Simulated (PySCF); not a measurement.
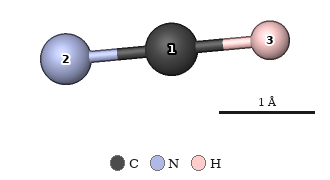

**Figure 1.** The input geometry (ball-and-stick view, seen at a tilt; atoms are numbered from 1 in the order of the input).

**Run report: CHN, excited-state calculation**

System: CHN.
Method: TDA (SCAN0)/def2-TZVP, RKS (PySCF 2.14.0).

The geometry comes from this level: PBE0-D4/def2-TZVP.

Input file (job.py):
```python
from pyscf import gto, dft, tdscf

molecule = gto.Mole()
molecule.atom = '''
C     -0.005600    -0.024400    -0.005600
N      0.252000     1.061000     0.255200
H     -0.246400    -1.036600    -0.249500
'''
molecule.charge = 0
molecule.verbose = 3
molecule.basis = 'def2-tzvp'
molecule.max_memory = 1860
molecule.spin = 0
molecule.build()

mf = dft.RKS(molecule, xc='scan0')
mf.kernel()

e_tot = mf.e_tot
print('E = %.10f Eh' % e_tot)

td = tdscf.TDA(mf)
td.nstates = 6
td.kernel()
td.analyze()
roots = td.e * 27.211386
osc = td.oscillator_strength()
print('state   eV      nm      f')
for i, (w, f) in enumerate(zip(roots, osc), 1):
    print('%3d %9.4f %8.1f %9.5f' % (i, w, 1239.842 / w, f))
```

Launch command:
```bash
OMP_NUM_THREADS=1 python job.py
```

Log:
```
converged SCF energy = -93.3958041031388
E = -93.3958041031 Eh
Excitation energies (eV)
[ 8.25251555  8.25512494  8.36940487  9.85378271  9.85482603 11.10232693]

** Singlet excitation energies and oscillator strengths **
state   eV      nm      f
  1    8.2525    150.2   0.00000
  2    8.2551    150.2   0.00000
  3    8.3694    148.1   0.00000
  4    9.8538    125.8   0.02715
  5    9.8548    125.8   0.02705
  6   11.1023    111.7   0.03021
```

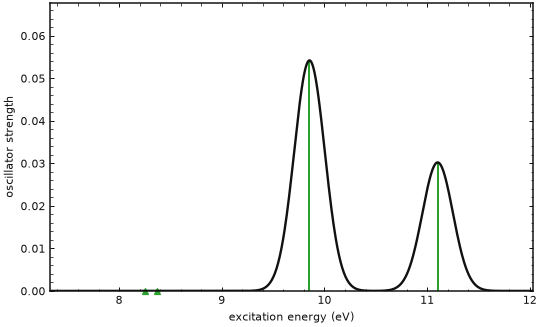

**Figure 2.** Computed excitations as sticks (degenerate states added up, dark ones marked on the axis), with a Gaussian envelope of 0.35 eV full width at half maximum, scaled to the tallest. Of the 6 states the lowest lies at 8.25 eV (f = 0.000); the strongest line is at 9.85 eV, or 126 nm (f = 0.054, summed over 2 states that lie within 0.004 eV).

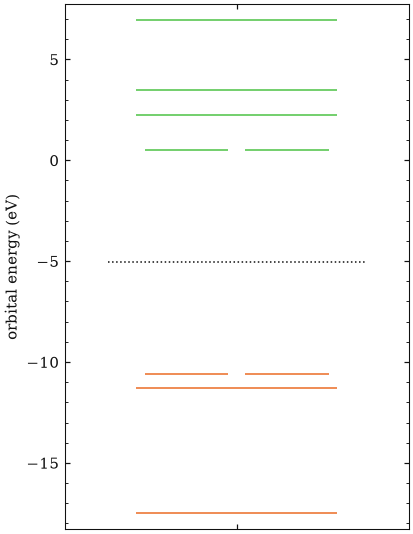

**Figure 3.** Orbital energies near the frontier; the dotted line parts filled from empty levels, and levels within 0.02 eV of each other stand side by side. Highest filled −10.62 eV, lowest empty 0.53 eV, 11.15 eV apart.

Results in brief:

| quantity | value |
| --- | --- |
| outcome | converged |
| total energy | −93.395804 hartree |
| basis functions | 68 |
| HOMO | −10.62 eV |
| LUMO | 0.53 eV |
| dipole moment | 3.10 D |
| lowest excitation | 8.25 eV |
| hardware | 1 thread of AMD EPYC (Zen 4), 16 GiB of memory available, shared host |
| wall time | 20 s |
| peak memory | 0.34 GiB |
